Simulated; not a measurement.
# H7N2OPSi: energies of removing a hydrogen

Aim: energies of removing a hydrogen, for H7N2OPSi, run from a script. SMILES: NP(O)N[SiH3].

Program: an electronic-structure code through its Python package. Level of theory: r2SCAN0/def2-SVPD. These are calculated values, not measurements.

**1. The structure**

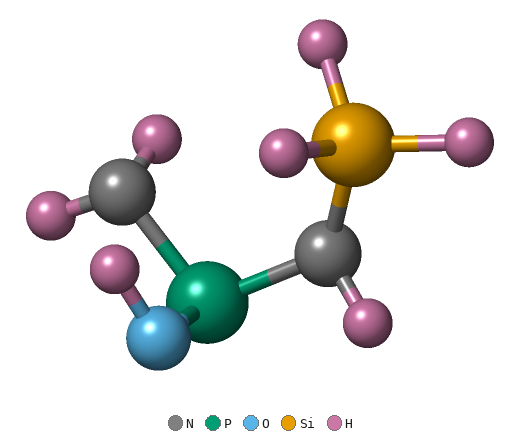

The structure that the script starts from, seen from a chosen angle (nitrogen grey, phosphorus teal, oxygen blue, silicon amber, hydrogen pink).

No structure file is read: the coordinates are typed or built in the script.

**2. Script**

The input, run_bde.py:

```python
'''X-H bond energies of H7N2OPSi without relaxation.'''

import dft as az


def total_energy(molecule, charge=0, unpaired=0):
    calc = (
        molecule.calculation()
        .basis(gaussian='def2-SVPD')
        .functional('r2scan0')
    )
    if charge:
        calc = calc.charge(charge)
    if unpaired:
        calc = calc.spin('collinear', total=unpaired)
    return calc.run().report['free_energy_ev']

def without(molecule, index):
    rest = az.Crystal.molecule()
    for i, site in enumerate(molecule.cartesian_sites):
        if i != index:
            rest = rest.atom(site.symbol, site.position_ang)
    return rest

geometry_ang = [
    ('N', (0.1276, 0.9958, 1.458)),
    ('P', (-1.0756, -0.081, 0.9663)),
    ('O', (-0.2497, -1.3566, 1.3902)),
    ('N', (-0.8956, -0.2639, -0.6825)),
    ('Si', (0.4406, -0.1258, -1.6031)),
    ('H', (-0.0326, 1.2588, 2.4395)),
    ('H', (-0.0831, 1.9355, 0.991)),
    ('H', (0.7495, -1.0434, 1.5084)),
    ('H', (-1.4124, -1.1339, -0.8919)),
    ('H', (0.901, 1.2933, -1.548)),
    ('H', (1.4739, -1.0287, -1.0349)),
    ('H', (0.1334, -0.5052, -2.959)),
]
geometry = az.Crystal.molecule()
for symbol, xyz in geometry_ang:
    geometry = geometry.atom(symbol, xyz)

whole = total_energy(geometry, 0)
hydrogen = total_energy(az.Crystal.molecule().atom('H', (0, 0, 0)), 0, 1)
print(f'E(molecule) = {whole:.5f} eV, E(H) = {hydrogen:.5f} eV')
for index in [6, 7, 8]:
    radical = total_energy(without(geometry, index), 0, 1)
    print(f'H{index}: homolysis {96.485332 * (radical + hydrogen - whole):.1f} kJ/mol')
    anion = total_energy(without(geometry, index), -1)
    print(f'H{index}: loss of a proton {96.485332 * (anion - whole):.1f} kJ/mol')
```

**3. The run**

Command:

```
python run_bde.py
```

Standard output:

```text
E(molecule) = -22293.97039 eV, E(H) = -13.58464 eV
H6: homolysis 445.4 kJ/mol
H6: loss of a proton 1558.1 kJ/mol
H7: homolysis 398.9 kJ/mol
H7: loss of a proton 1513.9 kJ/mol
H8: homolysis 446.7 kJ/mol
H8: loss of a proton 1520.7 kJ/mol
```

It took 3.3 min on 1 thread of Arm Neoverse V2, shared host; peak memory 0.87 GiB.

**4. What the script built**

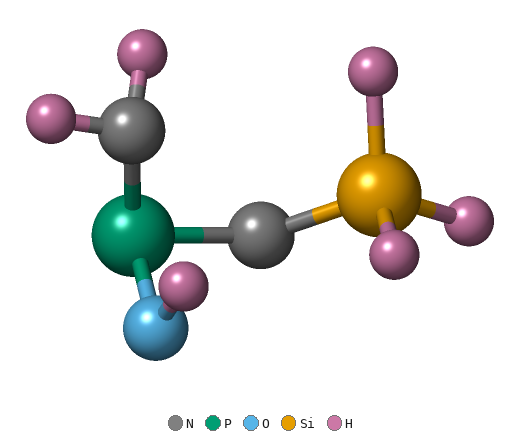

The system of run 8 as the script built it (11 atoms; nitrogen grey, phosphorus teal, oxygen blue, silicon amber, hydrogen pink).

**5. The engine's runs**

The 8 runs, in the order started:

| run | system | unpaired or total moment | energy (eV) | <S²> | SCF cycles | CPU time (s) |
| --- | --- | --- | --- | --- | --- | --- |
| 1 | H7N2OPSi | not set | -22293.9704 | 0.00 | 17 | 12 |
| 2 | H | 1 | -13.5846 | 0.75 | 7 | 0.23 |
| 3 | H6N2OPSi | 1 | -22275.7693 | 0.77 | 39 | 42 |
| 4 | H6N2OPSi, charge -1 | not set | -22277.8218 | 0.00 | 18 | 11 |
| 5 | H6N2OPSi | 1 | -22276.2514 | 0.77 | 44 | 42 |
| 6 | H6N2OPSi, charge -1 | not set | -22278.2800 | 0.00 | 18 | 11 |
| 7 | H6N2OPSi | 1 | -22275.7563 | 0.76 | 49 | 70 |
| 8 | H6N2OPSi, charge -1 | not set | -22278.2090 | 0.00 | 18 | 11 |

Totals carry meaning only in balanced differences at one level of theory.

**6. Results**

| quantity | value |
| --- | --- |
| weakest bond to hydrogen among those tried (homolysis) | H7 (counted from 0), 398.9 kJ/mol |
| easiest loss of a proton among those tried | H7, 1513.9 kJ/mol |
| runs compared | 8 |

Atoms are numbered as in the script, from 0. The fragments aren't relaxed and zero-point energy is left out, so these aren't bond dissociation enthalpies. Losing a bare proton in the gas phase costs far more than homolysis, as charges must be parted. All 8 runs converged, in 7 to 49 cycles. The geometry is a force-field or estimated start, not a minimum of this method, and the basis set is short of its limit. All parts are taken at fixed geometry, without zero-point energy.
